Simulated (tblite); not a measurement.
## Run report: C$_{2}$H$_{10}$N$_{2}$Na (charge +1), molecular dynamics

The run: molecular dynamics of C$_{2}$H$_{10}$N$_{2}$Na, charge +1. Method and program: GFN2-xTB Langevin dynamics, gas phase (tblite 0.8.0).

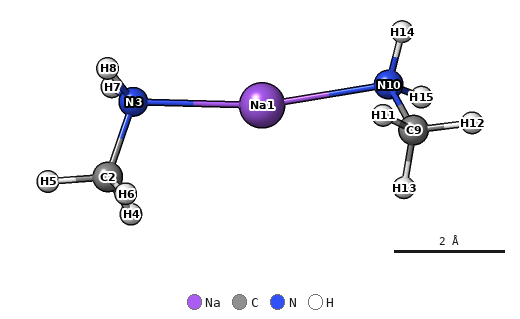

*The structure as given in the input (ball-and-stick view, seen at a tilt; atoms are numbered from 1 in the order of the input). Sticks mark near contacts.*

## Summary

- outcome: finished
- mean temperature over the second half: 355 K
- trajectory: 21 frames kept, 1500 fs
- hardware: 1 CPU thread, shared host
- wall time: 22 s
- peak memory: 0.26 GiB

## The input
```
{"job": {"kind": "md", "xc": "GFN2-xTB", "basis": "xTB", "temperature": 400.0, "steps": 3000}, "charge": 1, "multiplicity": 1, "parts": [{"atoms": "0-0", "charge": 1, "multiplicity": 1}, {"atoms": "1-7", "charge": 0, "multiplicity": 1}, {"atoms": "8-14", "charge": 0, "multiplicity": 1}]}
Na    -0.267354     0.752762    -0.009236
C     -2.603397    -0.996271    -1.065725
N     -2.543625     0.197801    -0.208445
H     -2.163314    -0.768749    -2.036348
H     -3.630379    -1.339128    -1.227540
H     -2.044253    -1.806772    -0.598751
H     -3.139937     0.902452    -0.640975
H     -3.024663    -0.037098     0.659101
C      2.713106     0.301124     0.762604
N      1.879055     1.500080     0.583789
H      2.272594    -0.336959     1.528341
H      3.733907     0.548999     1.070373
H      2.764844    -0.248641    -0.176768
H      1.915188     2.017453     1.461389
H      2.366361     2.100800    -0.080254
```

The first line tells a small driver script what to run in tblite; the rest is the geometry in Å.

Launched with:
```bash
OMP_NUM_THREADS=1 python <driver script> task.json out
```

## Output
```
t/fs     T/K      E/eV
    0.0   478.3   -409.95068
   75.0   280.3   -409.37667
  150.0   284.6   -409.42481
  225.0   464.7   -409.40948
  300.0   490.1   -409.40519
  375.0   345.9   -409.15317
  450.0   463.8   -409.36852
  525.0   382.3   -409.40296
  600.0   390.4   -409.49024
  675.0   448.9   -409.34998
  750.0   372.9   -409.36788
  825.0   397.8   -409.63044
  900.0   257.9   -409.21831
  975.0   311.0   -409.27938
 1050.0   314.7   -409.25182
 1125.0   374.3   -409.38468
 1200.0   350.0   -409.44078
 1275.0   436.7   -409.26200
 1350.0   443.6   -409.13237
 1425.0   304.0   -409.52950
 1500.0   345.0   -409.24853
```

## Trajectory as extended XYZ (Å, eV, eV/Å), 14 of the 21 frames kept, from step=0 to step=3000
```
15
Properties=species:S:1:pos:R:3:forces:R:3 step=0 time_fs=0.0 energy=-409.95068 temperature=478.3
Na   -0.1492    0.5669   -0.0107   -0.0060   0.0080   0.0060
C    -2.4853   -1.1821   -1.0672    0.0020   0.0040   0.0040
N    -2.4255    0.0119   -0.2099    0.0030   0.0050   0.0070
H    -2.0452   -0.9546   -2.0378   -0.0010   0.0010  -0.0050
H    -3.5123   -1.5250   -1.2290   -0.0040  -0.0010  -0.0030
H    -1.9261   -1.9926   -0.6002    0.0050  -0.0040   0.0030
H    -3.0218    0.7166   -0.6424    0.0090  -0.0050  -0.0030
H    -2.9065   -0.2230    0.6577    0.0000  -0.0020  -0.0030
C     2.8312    0.1153    0.7612   -0.0100   0.0030  -0.0020
N     1.9972    1.3142    0.5824    0.0070   0.0000   0.0050
H     2.3907   -0.5228    1.5269   -0.0040  -0.0030   0.0030
H     3.8520    0.3631    1.0689    0.0050   0.0010   0.0010
H     2.8830   -0.4345   -0.1782    0.0000  -0.0010  -0.0050
H     2.0333    1.8316    1.4600    0.0030   0.0000  -0.0050
H     2.4845    1.9149   -0.0817   -0.0090  -0.0050  -0.0010
15
Properties=species:S:1:pos:R:3:forces:R:3 step=300 time_fs=150.0 energy=-409.42481 temperature=284.6
Na   -0.0317    0.2626    0.0135    0.0420   0.1150   0.1200
C    -3.0222   -1.2339   -1.0023    0.2250   1.6800  -0.1460
N    -2.4212    0.0809   -0.4994   -0.2360  -1.8040   0.9560
H    -2.1523   -1.7875   -1.2615    0.3060  -0.9670  -0.4520
H    -3.6291   -1.0012   -1.9155    0.3210  -0.5430   0.9340
H    -3.5833   -1.7344   -0.2182   -0.1050   0.0770  -0.2170
H    -2.7426    0.7203   -1.1725   -0.4210   1.3550  -0.5770
H    -2.8678    0.2782    0.4023   -0.0370   0.2230  -0.4650
C     2.7182   -0.2030    0.7962   -1.4030  -0.2100  -0.6480
N     2.1994    1.1155    1.1264   -0.7430   0.8520  -0.7850
H     2.1757   -0.9622    1.4017    0.5030   0.3310  -0.3540
H     3.7552   -0.2229    0.9730    1.4240  -0.5140   0.2560
H     2.5380   -0.3734   -0.2996    0.1370  -0.0850   0.8020
H     2.5359    1.4461    2.0142    0.0680  -0.3070   0.6900
H     2.6302    1.8016    0.5007   -0.0820  -0.2040  -0.1150
15
Properties=species:S:1:pos:R:3:forces:R:3 step=450 time_fs=225.0 energy=-409.40948 temperature=464.7
Na   -0.0360   -0.0585    0.0464   -0.1570   0.2170   0.1350
C    -3.3011   -0.9326   -1.1078    1.0270   0.3300   0.1210
N    -2.8984    0.3132   -0.3627    0.9970  -1.1240  -2.2090
H    -2.8192   -0.9432   -2.1026    0.4700  -0.2910   0.7200
H    -4.3172   -0.8795   -1.3814   -1.6130  -0.0330   0.0450
H    -3.1437   -1.8336   -0.4990    0.2080   0.3380  -0.3580
H    -3.1018    1.0036   -1.0829    0.1750   0.4770   0.3830
H    -3.5672    0.4482    0.3408   -1.0090   0.2430   1.2900
C     2.7768   -0.4560    0.3401    0.9650   0.5020  -0.4780
N     2.1752    0.7737    0.8897    1.4840   0.5190  -0.1150
H     2.5757   -1.1724    1.0893   -0.0530  -1.3030   0.4920
H     3.9081   -0.4286    0.1715   -1.2790   0.2190   0.2770
H     2.3180   -0.7339   -0.6114    0.0270   0.0620  -0.0270
H     2.5783    0.8292    1.8382   -0.5700   0.0030  -0.1990
H     2.6989    1.5543    0.4576   -0.6730  -0.1580  -0.0780
15
Properties=species:S:1:pos:R:3:forces:R:3 step=750 time_fs=375.0 energy=-409.15317 temperature=345.9
Na   -0.0719   -0.0943   -0.6758    0.2640   0.1840   0.1460
C    -2.4445   -0.3081   -1.5707   -0.6540  -0.2860   0.6370
N    -2.2519    0.9037   -0.7968    1.9160  -0.0920   0.6930
H    -1.7490   -0.3292   -2.4291   -0.5050   0.0230   0.1830
H    -3.5090   -0.3205   -1.8974    0.5930  -0.5890  -0.1610
H    -2.2199   -1.1608   -0.8811   -0.4170   0.2810  -0.7020
H    -2.5226    1.7085   -1.3172   -0.5630   0.5570  -0.1170
H    -2.6165    0.8961    0.1550   -0.4810  -0.0470  -0.6170
C     3.3491   -0.4553   -0.6552   -1.7770   1.1040  -1.6030
N     2.2810   -0.2696    0.3421    1.1110   0.0710   1.9800
H     2.9293   -1.1094   -1.5098    1.1200   0.7870   1.2630
H     4.3076   -0.7089   -0.2547    0.3730  -0.7790   0.1210
H     3.4283    0.6046   -0.9654    0.4270  -0.6330  -0.9320
H     2.2968   -1.1253    0.9645   -0.0490   1.2260  -0.4920
H     2.7239    0.5494    0.8999   -1.3570  -1.8080  -0.4010
15
Properties=species:S:1:pos:R:3:forces:R:3 step=900 time_fs=450.0 energy=-409.36852 temperature=463.8
Na    0.5584   -0.1090   -0.6696   -0.4080   0.1530   0.0340
C    -2.7411   -0.2161   -1.7079    0.5270  -1.5070   1.8150
N    -1.9577    0.7912   -0.9716   -1.2360   1.9470  -0.2750
H    -2.2099   -0.5023   -2.5957   -0.0030   0.0400  -0.4750
H    -3.7672    0.0147   -1.8747   -0.6830   0.7340  -0.5300
H    -2.8259   -1.1165   -1.0392    0.3890   0.4270  -0.5130
H    -2.1934    1.7078   -1.4501    0.8230  -1.0430   0.1190
H    -2.4699    1.0208   -0.1014    0.3710  -0.6850  -0.1260
C     3.1619   -0.2475   -1.1233    0.6800   1.6840   2.5680
N     2.5345   -0.3447    0.2744   -0.1420  -1.9500  -2.0470
H     2.8058   -0.9176   -1.8604   -0.1850  -0.9830  -0.1960
H     4.2708   -0.2034   -1.0193   -0.5990  -0.6530  -0.2930
H     2.9063    0.7552   -1.4155   -0.1460   0.6050  -0.5230
H     2.7123   -1.2991    0.6066   -0.2890  -0.1730  -0.2800
H     3.1245    0.1140    0.9115    0.9030   1.4040   0.7210
15
Properties=species:S:1:pos:R:3:forces:R:3 step=1200 time_fs=600.0 energy=-409.49024 temperature=390.4
Na    0.4523    0.1706   -0.6887   -0.0890   0.0640  -0.0470
C    -2.2749   -0.8796   -1.4847   -0.3360  -1.5470  -1.4590
N    -2.0425    0.3568   -0.7629   -0.8910   0.4800   1.0820
H    -1.9203   -0.8934   -2.5655   -0.2960   0.6710   1.1180
H    -3.3483   -1.1879   -1.5454    0.4930   0.3850   0.1400
H    -1.7532   -1.7550   -1.0523   -0.1120   0.5580   0.3150
H    -2.6194    1.1037   -1.1751    0.4620  -0.3020  -0.3800
H    -2.5655    0.2934    0.1516    0.8570  -0.3060  -0.8140
C     3.9536   -0.3469   -0.7395   -1.3350  -3.1620  -0.8530
N     2.7578   -0.1122    0.0719    0.2940   0.7610   0.8750
H     3.6195   -1.2877   -1.3106    1.1180   1.1350   0.1950
H     4.8407   -0.5837   -0.1784    0.3390  -0.1370   0.4580
H     4.1925    0.4351   -1.4060   -0.1610   0.8670  -0.6410
H     2.6864   -0.8707    0.7718    0.2040   0.3980  -0.4420
H     3.0702    0.7054    0.5941   -0.5470   0.1350   0.4530
15
Properties=species:S:1:pos:R:3:forces:R:3 step=1350 time_fs=675.0 energy=-409.34998 temperature=448.9
Na    0.4838    0.0066   -0.9247    0.3520   0.1290   0.1020
C    -2.1721   -0.7352   -1.1348   -0.3340  -0.4410   0.9790
N    -1.6453    0.5536   -0.7061   -1.0050   0.5920   1.0220
H    -1.4378   -1.1329   -1.7817    0.3450  -0.7470  -1.3100
H    -3.1788   -0.6934   -1.5505    0.0630   0.1060  -0.3850
H    -2.2506   -1.4493   -0.2951    0.1150   0.4620  -0.0030
H    -1.8294    1.2373   -1.4441   -0.0450  -0.1280   0.0370
H    -2.2979    0.8378    0.0531    0.6750   0.1280  -0.4390
C     4.1422   -0.3585   -0.6115    0.8620  -1.2630  -0.0010
N     3.0634    0.2238    0.1171   -1.5590   1.1890  -0.9000
H     3.7538   -1.1040   -1.3722    0.5420   0.7660   0.8430
H     4.8307   -0.8898    0.1441   -0.3440   0.6350  -1.3940
H     4.5853    0.5037   -1.1043    0.6330  -0.5390  -0.2370
H     2.7198   -0.3884    0.7892   -0.7140  -1.6360   1.4580
H     3.3935    0.9959    0.6563    0.4130   0.7480   0.2280
15
Properties=species:S:1:pos:R:3:forces:R:3 step=1650 time_fs=825.0 energy=-409.63044 temperature=397.8
Na    0.8208    0.1803   -0.6452   -0.1630   0.1050  -0.1770
C    -2.0581   -0.4424   -0.8885   -1.8400  -0.0950  -0.2370
N    -1.4814    0.7653   -1.3712    0.9310   1.4640  -0.4690
H    -1.6920   -1.2147   -1.5387   -0.0090  -0.8820   0.2460
H    -3.1821   -0.3585   -0.9858    0.6910  -0.5800   0.1400
H    -1.8359   -0.5092    0.1628    0.1870  -0.6240   0.3240
H    -1.8015    0.9162   -2.3323    0.0850   0.0870   0.2310
H    -1.9153    1.4882   -0.8104    0.0510   0.5570  -0.1580
C     4.0127   -0.2769   -0.6590   -0.3590   0.0290   0.3900
N     2.8747    0.0432    0.2669    0.7410   0.3230  -0.1760
H     3.8864   -1.2631   -1.1205   -0.1310   0.3120   0.0550
H     4.9425   -0.2917   -0.0834    0.0960  -0.0360  -0.1790
H     4.0847    0.5114   -1.4263   -0.1100  -0.4060   0.3140
H     2.8524   -0.6223    1.0272    0.0350  -0.9160  -0.0840
H     3.2560    0.8134    0.8100   -0.2050   0.6640  -0.2190
15
Properties=species:S:1:pos:R:3:forces:R:3 step=1800 time_fs=900.0 energy=-409.21831 temperature=257.9
Na    0.8353    0.6484   -0.6351    0.1330  -0.0280   0.1430
C    -2.3605   -0.5727   -0.9712    3.0160   0.8310  -1.8370
N    -1.3598    0.5567   -1.4421   -1.8350   0.8880   0.9390
H    -1.8761   -1.5192   -1.3278   -0.5740   0.6590   0.3840
H    -3.2617   -0.4048   -1.5315   -0.6180  -0.1310   0.4820
H    -2.3485   -0.5434    0.1117   -0.5080   0.0780  -0.2090
H    -1.3975    0.7105   -2.4741   -0.3250  -0.5900   0.9630
H    -1.8178    1.4627   -1.0585    0.8230  -1.6660  -0.7500
C     3.7494    0.0190   -0.7871    1.6530   0.9180  -1.2430
N     3.0121    0.2194    0.4735    1.4930   1.2410  -1.0000
H     3.2196   -0.6706   -1.4045   -0.3490  -0.6730  -0.4660
H     4.8303   -0.3224   -0.7290   -1.0790  -0.2560   0.7040
H     3.9537    0.9311   -1.4296   -0.9520  -0.3310   0.9930
H     2.9765   -0.7051    0.8655    0.1570  -0.2160   0.6800
H     3.7007    0.8131    0.9865   -1.0370  -0.7250   0.2160
15
Properties=species:S:1:pos:R:3:forces:R:3 step=2100 time_fs=1050.0 energy=-409.25182 temperature=314.7
Na    0.8051    1.0946   -0.9646   -0.1860  -0.0770   0.0180
C    -2.0599   -1.0252   -0.8751   -0.9160   1.6100  -0.4850
N    -1.8442    0.3181   -1.5851   -2.1550  -1.2450  -0.2010
H    -1.2541   -1.6522   -1.1312    0.7260  -0.8630  -0.2330
H    -3.0441   -1.5171   -0.9891    0.3940   0.2530  -0.9920
H    -2.1024   -0.8263    0.1658    0.5980   0.3660   1.1200
H    -1.7976    0.0929   -2.6251   -0.3900   0.4660   1.5300
H    -2.7932    0.8020   -1.3979    1.9590  -0.5630  -0.7330
C     3.8599   -0.0459   -1.0333    0.5810  -1.1860   1.0110
N     2.8964    0.3012    0.0174   -0.8080   1.2170  -2.0240
H     3.4849   -0.8296   -1.6541   -0.4700  -0.5170  -0.5660
H     4.7193   -0.5244   -0.4812    0.0110   0.8660  -0.9940
H     4.0685    0.8173   -1.6504    0.4510   0.0410   0.1630
H     2.8407   -0.4477    0.6482    0.0820  -0.9860   1.1890
H     3.3595    1.0902    0.4037    0.1210   0.6180   1.1990
15
Properties=species:S:1:pos:R:3:forces:R:3 step=2250 time_fs=1125.0 energy=-409.38468 temperature=374.3
Na    0.5870    1.0866   -1.3266    0.0480   0.0000   0.1110
C    -1.6807   -0.8292   -1.1526   -0.9100  -0.0330  -0.6460
N    -1.6213    0.4262   -1.9269    1.5130  -0.1650   1.4700
H    -1.6418   -1.6881   -1.8136    0.2930  -0.2170  -0.0820
H    -2.6033   -0.9474   -0.5871   -0.3960   0.2920  -0.1760
H    -0.9325   -0.8622   -0.4003    1.0380  -0.0830   0.4070
H    -1.5850    0.3065   -2.9005    0.1710  -0.8270  -1.5400
H    -2.4619    0.9089   -1.8167   -1.6550   1.0050   0.5450
C     3.5137   -0.2647   -1.0604   -0.8550   0.3040   2.2070
N     2.5360    0.1486    0.0111    0.6530   0.4550   1.7670
H     2.8622   -0.8345   -1.6678    0.0630  -0.4990  -1.3580
H     4.3016   -0.8739   -0.6396    0.2650  -0.3450   0.0340
H     3.9739    0.6260   -1.4572   -0.2240   0.1000  -0.4450
H     2.2213   -0.6532    0.6169    0.5180   0.4730  -1.1550
H     3.0580    0.7003    0.7510   -0.5210  -0.4610  -1.1400
15
Properties=species:S:1:pos:R:3:forces:R:3 step=2550 time_fs=1275.0 energy=-409.26200 temperature=436.7
Na    0.8728    1.2185   -1.7872   -0.2620  -0.1930  -0.0480
C    -1.3485   -0.9878   -1.7337   -0.6940  -1.1550  -0.9750
N    -1.5534    0.4098   -2.2188    2.0270  -1.5620  -1.6420
H    -0.4751   -1.5474   -2.2009   -0.6420   1.1840   0.8450
H    -2.2074   -1.5980   -2.0859    0.0980   0.1260   0.0590
H    -1.4364   -1.0877   -0.6421    0.6920   0.3970  -0.3930
H    -1.8865    0.3276   -3.2111    0.3920   0.1750   1.0970
H    -2.3102    0.7345   -1.7068   -1.7130   0.8890   1.0130
C     3.2892   -0.5164   -1.2057   -0.0830  -0.8690  -2.5100
N     2.0030   -0.5151   -0.5895   -0.8920  -0.4160   0.5610
H     3.3347   -1.3415   -1.9546   -0.1580   0.0580   0.5010
H     4.1323   -0.6866   -0.5756    0.6590   0.4810   0.6110
H     3.2758    0.3386   -1.8645    0.9790   0.8520   0.1200
H     1.9227   -1.4359   -0.1797   -0.4590  -0.3220   0.2200
H     2.0376    0.1013    0.2060    0.0560   0.3550   0.5390
15
Properties=species:S:1:pos:R:3:forces:R:3 step=2700 time_fs=1350.0 energy=-409.13237 temperature=443.6
Na    0.4410    0.6457   -1.8001    0.6320   0.3860   0.1080
C    -1.4363   -1.0203   -1.9517   -1.0880   0.8840   0.6530
N    -1.5718    0.4359   -2.1582   -1.9090   0.1330   2.4090
H    -0.8193   -1.3352   -2.7503    0.8880  -0.8500  -0.3860
H    -2.3553   -1.6229   -1.9473   -0.2150   0.3850  -0.4080
H    -1.0877   -1.0950   -0.9442    0.8550  -0.6470   0.5230
H    -1.9500    0.5281   -3.0462   -0.6970   0.4170  -2.4050
H    -2.4187    0.7830   -1.5905    1.5050  -0.5630  -0.5130
C     3.6652   -0.3063   -1.6696    0.1960  -1.2240   0.0260
N     2.2685   -0.5492   -1.1249    0.1220  -0.5730   1.1130
H     3.6122   -0.1480   -2.7771   -0.1750   0.0020   1.0010
H     4.3479   -1.2069   -1.5226   -0.8730   0.7830  -0.0740
H     4.2251    0.5383   -1.1987   -1.0750  -0.5400  -0.2130
H     1.8032   -1.3954   -1.5313    1.1430   0.7120  -0.0190
H     2.2609   -0.8217   -0.0815    0.6900   0.6960  -1.8160
15
Properties=species:S:1:pos:R:3:forces:R:3 step=3000 time_fs=1500.0 energy=-409.24853 temperature=345.0
Na    0.6430    0.4231   -1.8268    0.0970  -0.0690  -0.0140
C    -2.2127   -0.6497   -2.4028   -2.0730  -0.0760  -1.5710
N    -1.6993    0.6728   -2.0453   -0.1220   0.4020   1.6970
H    -1.3616   -1.0860   -2.8816    0.0620  -1.0430  -0.4950
H    -3.1237   -0.6312   -3.1412    1.5960   0.4210   0.6810
H    -2.6813   -1.3234   -1.6656    0.9360   0.7490   0.4980
H    -1.9271    1.3892   -2.7379   -0.3710  -0.3920   0.2950
H    -2.0728    0.9614   -1.1136   -0.0200  -0.0380  -1.1120
C     4.1808    0.1111   -1.8670   -2.2740  -0.7610   0.1340
N     2.9040   -0.4966   -1.2379    1.5770   0.0200   0.6690
H     4.3823   -0.4882   -2.7431    0.2370  -0.0160  -0.2030
H     5.0278    0.1007   -1.1979    0.0270   0.1450   0.1330
H     3.8381    1.0916   -2.1820    0.5990   0.2630   0.1070
H     3.0248   -1.5271   -1.2988   -0.0770   0.8050   0.2330
H     2.9924   -0.2624   -0.2180   -0.1950  -0.4090  -1.0520
```

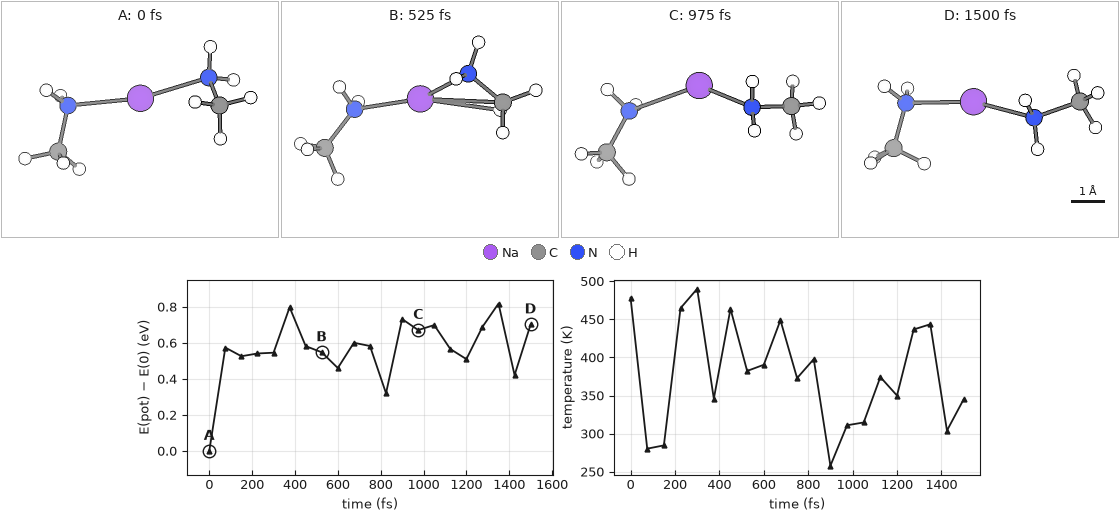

*Frames of the molecular dynamics (ball-and-stick, seen at a tilt) above the curves, on which the letters mark them.*

The trajectory kept here has 21 frames over 1500 fs. The temperature starts at 478 K, ranges from 258 to 490 K and averages 355 K over the second half. The potential energy ends 0.702 eV above its first value. After an unweighted best fit of the last frame on the first, the root-mean-square displacement is 1.44 Å.

Hardware: one thread of Arm Neoverse N1. The machine was shared with other jobs.
